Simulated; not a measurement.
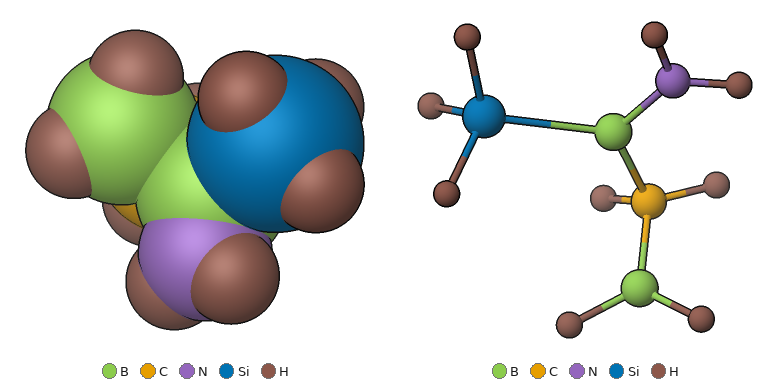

Both panels show the same species.

The computed structure is the end point of a PBE-D4/def2-SVP optimisation. No frequency run is at hand to confirm it as a minimum.

Question: Count the atoms of each element.

Answer: CH₉B₂NSi, 14 atoms: 1 carbon, 9 hydrogen, 2 boron, 1 nitrogen and 1 silicon.

Question: Name functional groups in it.

Answer: Among them: Si–H bond, B–H bond.

Question: Does it have rings?

Answer: It has no ring.

Question: Write the SMILES.

Answer: BCB(N)[SiH3]

Question: How many bonds of each kind are drawn?

Answer: 3 Si–H, 2 C–B, 2 B–H, 2 C–H, 2 N–H, 1 B–N, 1 B–Si.

Run time: the calculation behind this (14 atoms in its input) took 21 s on 4 threads of Intel Xeon Platinum 8581C. The host was shared with other jobs. The program was a development build.
